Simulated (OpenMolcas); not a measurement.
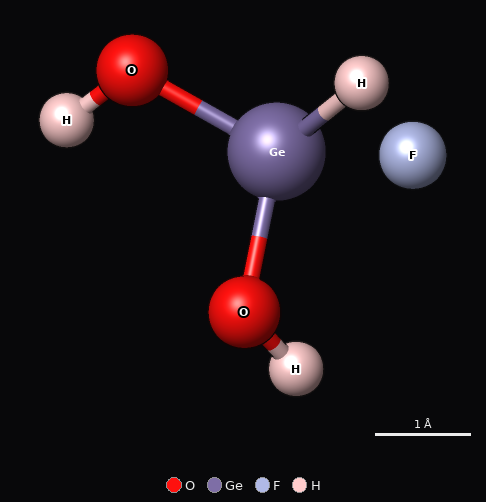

The structure as given in the input (ball-and-stick view, seen at a tilt). Sticks mark near contacts.

# Single-point calculation of GeH3O2F

System: GeH3O2F.
Method: CASSCF/def2-SVP (OpenMolcas 26.06).

A bond length was changed on purpose from its optimised value.

## The program's output
```
--- Start Module: gateway ---

                                              &GATEWAY

                       available to each process: 1.9 GB of memory, 1 thread

 Basis Set     1 Label: O.DEF2-SVP
 Basis set is read from library:.
 basistype.tbl is not found

 Basis Set     2 Label: GE.DEF2-SVP
 Basis set is read from library:.
 basistype.tbl is not found

 Basis Set     3 Label: O.DEF2-SVP
 Basis set is read from library:.
 basistype.tbl is not found

 Basis Set     4 Label: F.DEF2-SVP
 Basis set is read from library:.
 basistype.tbl is not found

 Basis Set     5 Label: H.DEF2-SVP
 Basis set is read from library:.
 basistype.tbl is not found

++    Symmetry information:
      ---------------------

                    Character Table for C1

                             E
                    a        1  x, y, xy, Rz, z, xz, Ry, yz, Rx, I
--

++    Basis set information:
      ----------------------

      Basis set label: O.DEF2-SVP.........

      Electronic valence basis set:
      ------------------
      Associated Effective Charge   8.000000 au
      Associated Actual Charge      8.000000 au
      Nuclear Model: Point charge

      Shell  nPrim  nBasis  Cartesian Spherical Contaminant
         s       7       3        X
         p       4       2        X
         d       1       1                 X

      Basis set label: GE.DEF2-SVP.........

      Electronic valence basis set:
      ------------------
      Associated Effective Charge  32.000000 au
      Associated Actual Charge     32.000000 au
      Nuclear Model: Point charge

      Shell  nPrim  nBasis  Cartesian Spherical Contaminant
         s      14       5        X
         p      10       4        X
         d       6       3                 X

      Basis set label: O.DEF2-SVP.........

      Electronic valence basis set:
      ------------------
      Associated Effective Charge   8.000000 au
      Associated Actual Charge      8.000000 au
      Nuclear Model: Point charge

      Shell  nPrim  nBasis  Cartesian Spherical Contaminant
         s       7       3        X
         p       4       2        X
         d       1       1                 X

      Basis set label: F.DEF2-SVP.........

      Electronic valence basis set:
      ------------------
      Associated Effective Charge   9.000000 au
      Associated Actual Charge      9.000000 au
      Nuclear Model: Point charge

      Shell  nPrim  nBasis  Cartesian Spherical Contaminant
         s       7       3        X
         p       4       2        X
         d       1       1                 X

      Basis set label: H.DEF2-SVP.........

      Electronic valence basis set:
      ------------------
      Associated Effective Charge   1.000000 au
      Associated Actual Charge      1.000000 au
      Nuclear Model: Point charge

      Shell  nPrim  nBasis  Cartesian Spherical Contaminant
         s       4       2        X
         p       1       1        X
--

++    Molecular structure info:
      -------------------------

                    ************************************************
                    **** Cartesian Coordinates / bohr, angstrom ****
                    ************************************************

     Center  Label                x              y              z                     x              y              z
        1      O1               1.075953       4.056282      -1.141266              0.569370       2.146492      -0.603932
        2      GE2              1.539692       1.850783       1.299693              0.814770       0.979392       0.687768
        3      O3               4.611820       0.661767       1.063855              2.440470       0.350192       0.562968
        4      F4              -2.381622      -2.427353       0.213917             -1.260300      -1.284500       0.113200
        5      H5              -0.542219       3.870144      -1.943644             -0.286930       2.047992      -1.028532
        6      H6               1.116582       2.819456       3.973845              0.590870       1.491992       2.102868
        7      H7               5.152660       0.448795      -0.657118              2.726670       0.237492      -0.347732

                    ***************************************
                    *    InterNuclear Distances / bohr    *
                    ***************************************

               1 O1            2 GE2           3 O3            4 F4            5 H5            6 H6
    1 O1       0.000000
    2 GE2      3.322283        0.000000
    3 O3       5.374723        3.302627        0.000000
    4 F4       7.471872        5.904071        7.692417        0.000000
    5 H5       1.815748        4.351024        6.775164        6.906297        0.000000
    6 H6       5.262675        2.875489        5.033919        7.341900        6.234760        0.000000
    7 H7       5.465153        4.341453        1.816484        8.111493        6.767010        6.584510

               7 H7
    7 H7       0.000000

                    *******************************************
                    *    InterNuclear Distances / angstrom    *
                    *******************************************

               1 O1            2 GE2           3 O3            4 F4            5 H5            6 H6
    1 O1       0.000000
    2 GE2      1.758076        0.000000
    3 O3       2.844181        1.747675        0.000000
    4 F4       3.953944        3.124300        4.070652        0.000000
    5 H5       0.960852        2.302463        3.585263        3.654655        0.000000
    6 H6       2.784888        1.521643        2.663835        3.885166        3.299293        0.000000
    7 H7       2.892034        2.297398        0.961242        4.292417        3.580947        3.484373

               7 H7
    7 H7       0.000000
--

            Nuclear Potential Energy            278.76947463 au

--- Stop Module: gateway /rc=_RC_ALL_IS_WELL_ ---

--- Start Module: seward ---

                                              &SEWARD

                       available to each process: 1.9 GB of memory, 1 thread

               SEWARD will generate:
                  Multipole Moment integrals up to order  2
                  Kinetic Energy integrals
                  Nuclear Attraction integrals (point charge)
                  One-Electron Hamiltonian integrals
                  Velocity integrals
                  Orbital angular momentum around (  1.2922   1.3550   0.7839 )
                  Velocity quadrupole around (  1.2922   1.3550   0.7839 )
                  Two-Electron Repulsion integrals

                   Integrals are discarded if absolute value <: 1.00E-14
                   Integral cutoff threshold is set to       <: 1.00E-16

            Nuclear Potential Energy            278.76947463 au

      Basis set specifications :
      Symmetry species         a
      Basis functions           89

--- Stop Module: seward /rc=_RC_ALL_IS_WELL_ ---
--- Module seward spent 1 second ---

--- Start Module: rasscf ---

                                              &RASSCF

                       available to each process: 1.9 GB of memory, 1 thread

      Header of the ONEINT file:
      --------------------------

      OrdInt status: non-squared

      Cartesian coordinates in angstrom:
      -----------------------------------------------------
      No.  Label        X            Y            Z
      -----------------------------------------------------
       1   O1         0.56937000   2.14649200  -0.60393200
       2   GE2        0.81477000   0.97939200   0.68776800
       3   O3         2.44047000   0.35019200   0.56296800
       4   F4        -1.26030000  -1.28450000   0.11320000
       5   H5        -0.28693000   2.04799200  -1.02853200
       6   H6         0.59087000   1.49199200   2.10286800
       7   H7         2.72667000   0.23749200  -0.34773200
      -----------------------------------------------------
      Nuclear repulsion energy =  278.76947463

++    Wave function specifications:
      -----------------------------

      Number of closed shell electrons          58
      Number of electrons in active shells       2
      Max number of holes in RAS1 space          0
      Max nr of electrons in RAS3 space          0
      Number of inactive orbitals               29
      Number of active orbitals                  2
      Number of secondary orbitals              58
      Spin quantum number                      0.0
      State symmetry                             1
--

++    Orbital specifications:
      -----------------------

      Symmetry species                           1
                                                 a
      Frozen orbitals                            0
      Inactive orbitals                         29
      Active orbitals                            2
      RAS1 orbitals                              0
      RAS2 orbitals                              2
      RAS3 orbitals                              0
      Secondary orbitals                        58
      Deleted orbitals                           0
      Number of basis functions                 89
--

++    CI expansion specifications:
      ----------------------------

      Number of CSFs                             3
      Number of spin combinations                3
      Number of determinants                     4
      Number of root(s) required                 1
      Root chosen for geometry opt.              1
      CI root used                               1

      highest root included in the CI            1
      max. size of the explicit Hamiltonian      3
--

++    Optimization specifications:
      ----------------------------

      RASSCF algorithm: Conventional
      Maximum number of macro iterations       200
      Maximum number of SX iterations          100
      Threshold for RASSCF energy            1.000E-08
      Threshold for max MO rotation          1.000E-01
      Threshold for max BLB element          1.000E-04
      Level shift parameter                  5.000E-01
      Make Quasi-Newton update
--

      The MO-coefficients are taken from the file:
      step1.UnaOrb
      Title:UHF natural orbitals

      Total molecular charge    0.00

      ************************************************************************************************************************
      *                                            Wave function control section                                             *
      ************************************************************************************************************************

                                         RASSCF iterations: Energy and convergence statistics
                                         ----------------------------------------------------

          iter iter root      energy       change     param      element    value   shift minimum  type update hh:mm:ss
 Nr of preliminary CI iterations:   1
      Total energies have been shifted. Add                -2000.00 au
        1   1   16    1  -325.75462435    0.00E+00  -1.56E-02   30  89 1 -1.73E-02*  0.14   0.00    SX    NO    0:00:00
        2   1   15    1  -325.75623794   -1.61E-03* -6.41E-03   31  89 1 -5.50E-03*  0.12   0.00    SX    NO    0:00:00
        3   1   14    1  -325.75652977   -2.92E-04*  3.00E-03   24  37 1  7.78E-03*  0.11   0.00    SX    NO    0:00:00
        4   1   14    1  -325.75670609   -1.76E-04* -2.34E-03   31  89 1 -1.80E-03*  0.11   0.00    SX    NO    0:00:00
        5   1   13    1  -325.75675493   -4.88E-05*  5.26E-03   24  37 1  2.61E-03*  0.10   1.62    QN   YES    0:00:00
        6   1   13    1  -325.75679307   -3.81E-05*  1.94E-03   24  37 1 -4.45E-03*  0.10   0.73    QN   YES    0:00:00
        7   1   13    1  -325.75679536   -2.29E-06*  9.91E-04   24  37 1  3.35E-03*  0.10   0.49    LS   YES    0:00:00
        8   1   12    1  -325.75679793   -2.57E-06* -5.93E-04   24  37 1 -3.26E-04*  0.10   0.64    QN   YES    0:00:00
        9   1   11    1  -325.75679872   -7.94E-07*  3.74E-04   24  37 1  6.60E-04*  0.10   0.93    QN   YES    0:00:00
       10   1   10    1  -325.75679905   -3.31E-07*  5.59E-04   24  31 1  1.55E-04*  0.10   2.50    LS   YES    0:00:00
       11   1   11    1  -325.75679912   -7.08E-08* -3.18E-04   24  37 1 -2.22E-04*  0.10   0.64    QN   YES    0:00:00
       12   1   10    1  -325.75679943   -3.08E-07* -9.94E-04   24  37 1 -2.08E-04*  0.10   2.13    QN   YES    0:00:00
       13   1   10    1  -325.75679978   -3.54E-07* -1.50E-03   24  31 1  1.08E-04*  0.10   1.64    QN   YES    0:00:00
       14   1   10    1  -325.75680010   -3.13E-07*  1.99E-03   31  89 1  8.39E-05   0.10   1.74    QN   YES    0:00:00
       15   1   10    1  -325.75680037   -2.73E-07*  6.63E-04   31  89 1  6.43E-05   0.10   1.34    QN   YES    0:00:00
       16   1    9    1  -325.75680045   -8.11E-08*  6.02E-05   18  43 1 -2.38E-05   0.10   1.23    QN   YES    0:00:00
       17   1    7    1  -325.75680047   -1.37E-08* -7.01E-05   24  37 1 -4.56E-05   0.10   1.06    QN   YES    0:00:00
       18   1    7    1  -325.75680047   -4.15E-09   1.43E-05   24  37 1 -2.91E-05   0.10   1.09    QN   YES    0:00:00
      Convergence after 18 iterations
       19   1    7    1  -325.75680047   -1.38E-09   1.43E-05   24  37 1 -1.10E-05   0.10   1.09    QN   YES    0:00:00

      ************************************************************************************************************************
                                                      Wave function printout:
                       occupation of active orbitals, and spin coupling of open shells (u,d: Spin up or down)
      ************************************************************************************************************************

      Note: transformation to natural orbitals
      has been made, which may change the order of the CSFs.

      printout of CI-coefficients larger than  0.05 for root  1
      energy=   -2325.756800
      conf/sym  11     Coeff  Weight
             1  20  -0.89188 0.79545
             3  02   0.45227 0.20455

      Natural orbitals and occupation numbers for root  1
      sym 1:   1.590903   0.409097

      ************************************************************************************************************************
      *                                                    Final results                                                     *
      ************************************************************************************************************************

++    Final optimization conditions:
      ------------------------------

      Average CI energy                           -2325.75680047
      RASSCF energy for state  1                  -2325.75680047
      Super-CI energy                                -0.00000000
      RASSCF energy change                           -0.00000000
      Max change in MO coefficients              -1.269E-05
      Max non-diagonal density matrix element     1.428E-05
      Maximum BLB matrix element                 -1.096E-05
      (orbital pair  24,  37 in symmetry   1)
      Norm of electronic gradient            3.175E-05
--

      Final state energy(ies):
      ------------------------

::    RASSCF root number  1 Total energy:  -2325.75680047
      Von Neumann Entropy (Root   1) =  0.73093

      Mulliken population analysis for root number:  1
      -----------------------------------------------

++    Molecular charges:
      ------------------

      Mulliken charges per centre
      ---------------------------

                O1      GE2     O3      F4      H5      H6      H7
      Total    8.5961 31.0403  8.5839  9.1291  0.7676  1.1090  0.7740

      N-E     -0.5961  0.9597 -0.5839 -0.1291  0.2324 -0.1090  0.2260

      Total electronic charge=   60.000000

      Total            charge=   -0.000000
--

      Expectation values of various properties for root number:  1
      -----------------------------------------------------------

++    Molecular properties:
      ---------------------

      Charge (e):
                      =   -0.0000
      Dipole Moment (debye):
      Origin of the operator (angstrom)=    0.6838    0.7171    0.4148
                   X= -5.6611E-01               Y=  9.4608E-01               Z= -7.4438E-01           Total=  1.3303E+00
      Quadrupole Moment (debye*angstrom):
      Origin of the operator (angstrom)=    0.6838    0.7171    0.4148
                  XX= -3.5316E+01              XY= -3.8034E+00              XZ= -1.5363E+00              YY= -3.8706E+01
                  YZ=  1.7417E+00              ZZ= -3.1777E+01
      In traceless form (debye*angstrom)
                  XX= -7.4888E-02              XY= -5.7050E+00              XZ= -2.3044E+00              YY= -5.1599E+00
                  YZ=  2.6125E+00              ZZ=  5.2348E+00
--

      Average orbitals are written to the RASORB file
      Natural orbitals for root   1 are written to the RASORB.1 file
      Spin density orbitals for root   1 are written to the SPDORB.1 file

--- Stop Module: rasscf /rc=_RC_ALL_IS_WELL_ ---
--- Module rasscf spent 6 seconds ---

.##################.
.# Happy landing! #.
.##################.

    Timing: Wall=8.29 User=6.22 System=1.92
```

This output came from the following input.

## Input file
```
&GATEWAY
 BASLIB=$CurrDir
 COORD
 7
 angstrom
 O        0.569370       2.146492      -0.603932
 Ge       0.814770       0.979392       0.687768
 O        2.440470       0.350192       0.562968
 F       -1.260300      -1.284500       0.113200
 H       -0.286930       2.047992      -1.028532
 H        0.590870       1.491992       2.102868
 H        2.726670       0.237492      -0.347732
 BASIS=def2-SVP
 GROUP=NoSym

&SEWARD

&RASSCF
 FILEORB=$CurrDir/step1.UnaOrb
 SPIN=1
 NACTEL=2 0 0
 INACTIVE=29
 RAS2=2
 ORBLISTING=Nothing
```

Launched with:
```bash
export MOLCAS_MEM=1860
pymolcas step2.inp > step2.log
```

## Key numbers

| quantity | value |
| --- | --- |
| outcome | converged |
| total energy | −2325.756800 hartree |
| CASSCF energy | −2325.756800 hartree |
| basis functions | 89 |
| hardware | 1 thread of Intel Xeon (Granite Rapids), 64 GiB of memory available, shared host |
| wall time | 8.7 s |
| peak memory | 0.49 GiB |
